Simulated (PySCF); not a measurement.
**C2H4F4Si2 (cyclo-(F2SiCH2)2): density, localisation and related maps**

Input

```
{"job": {"kind": "nmr", "xc": "PBE0", "basis": "pcSseg-1"}, "charge": 0, "multiplicity": 1}
Si    -1.253468    -0.192255    -0.147639
F     -2.421521     0.889245     0.112128
F     -1.971167    -1.552096    -0.635849
C     -0.085096    -0.421685     1.301014
Si     1.273069     0.178447     0.155858
F      2.436285    -0.907911    -0.107967
F      1.998704     1.533458     0.645386
C      0.104017     0.410927    -1.291814
H      0.023648    -1.459307     1.653896
H     -0.284923     0.223585     2.170812
H      0.304116    -0.233963    -2.161992
H     -0.008183     1.448805    -1.642854
```

Command:

```sh
OMP_NUM_THREADS=1 python probes_run.py task.json out
```

Geometry: PBE0-D3(BJ)/def2-SVP.

All numbers below come from PBE0/pcSseg-1, SCF density, gas phase, non-relativistic in PySCF 2.14.0.

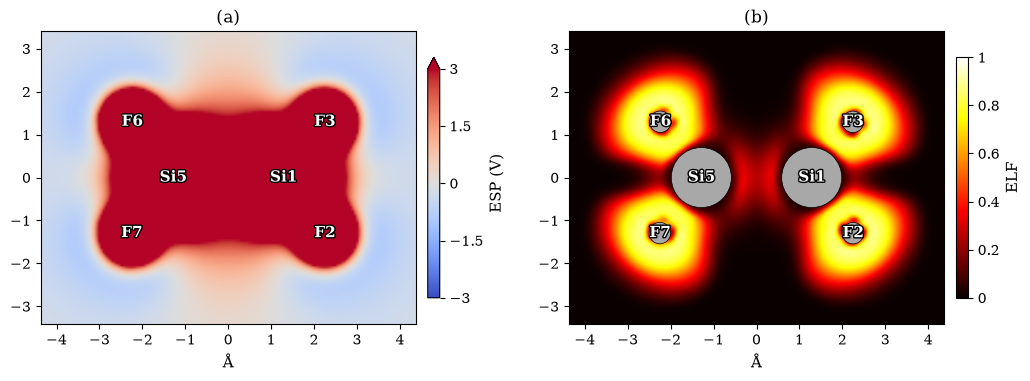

Figure 1. (a) electrostatic potential; (b) electron localisation function on the plane of atoms F6, Si5 and F7. Grey discs cover the atomic cores in the ELF map.

What do the fields say about this system?

The section cuts through Si and F sites. Si–F (1.61 Å): the ELF peaks at about 0.85 in the valence shell of F, 0.5 Å from its nucleus, and is about 0.50 at the midpoint. The ELF also peaks beside F7, F2, F3 and F6, away from the bonds: lone-pair regions. In this plane, outside the dense part of the molecule, the potential is most negative (−0.8 V) near F2, F3, F6 and F7.

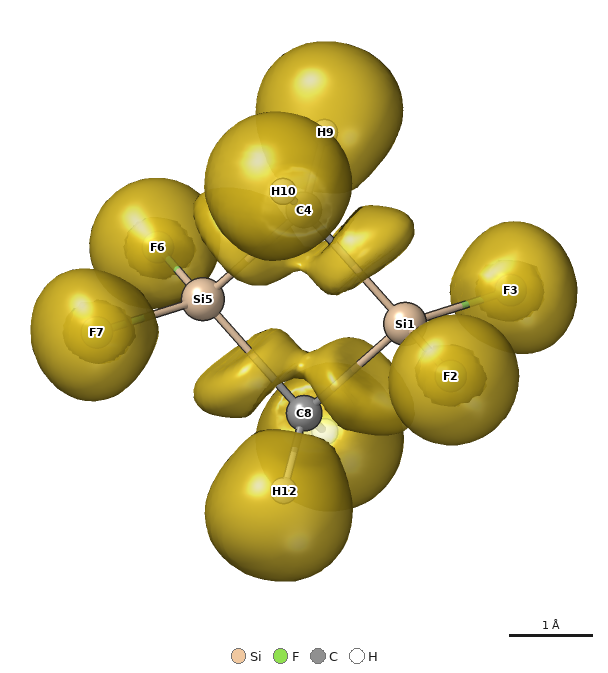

Figure 2. Isosurface of the ELF at 0.75 (yellow), seen at a tilt. Core shells and regions of very low density are left out.

What do the ELF domains correspond to?

The ELF exceeds this value in four regions around hydrogen nuclei, two regions on C in which the atom's valence shell and bonds are merged and four regions wrapped around F (its lone pairs, merged into a ring or cap).


 C–Si (1.88 Å): the ELF peaks at about 0.95 between the atoms (localised, covalent bonding).

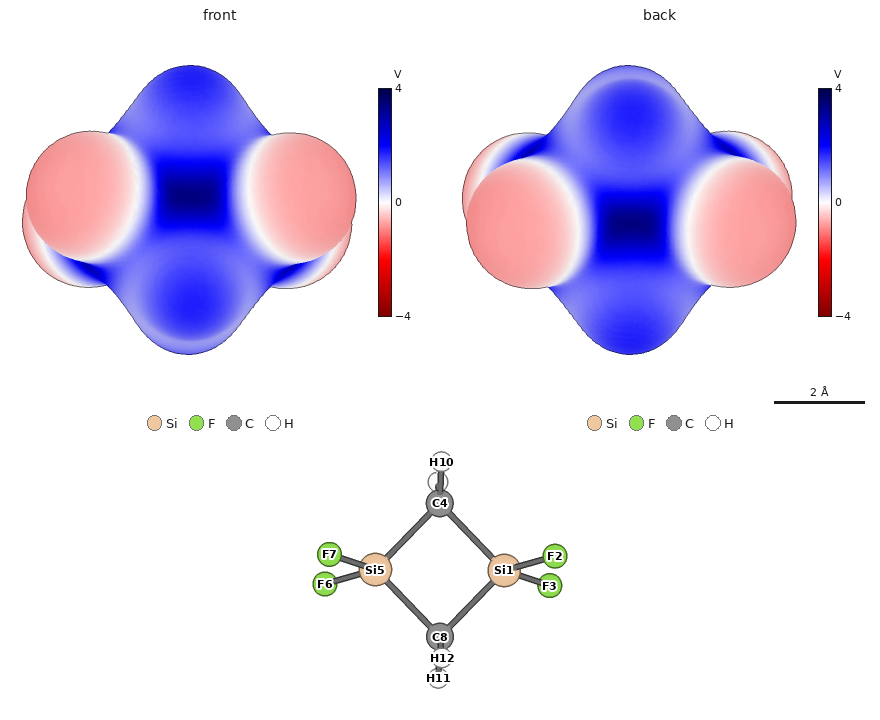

Figure 3. The molecular electrostatic potential painted on the density surface at 0.004 e/bohr³, seen from the front and from behind; red is negative and blue positive. The bare structure is drawn below in the same view.

Where is the surface potential most negative and most positive?

The most negative region (about −0.8 V) lies over F2, F3, F6 and F7, the most positive (about +3.4 V) over Si1 and Si5.

Time and hardware: the PBE0/pcSseg-1 NMR shielding run behind this (12 atoms in its input) took 33 s on one thread of AMD EPYC 7R43, with a peak memory of 1 GiB. The host was shared, so the time is rough.
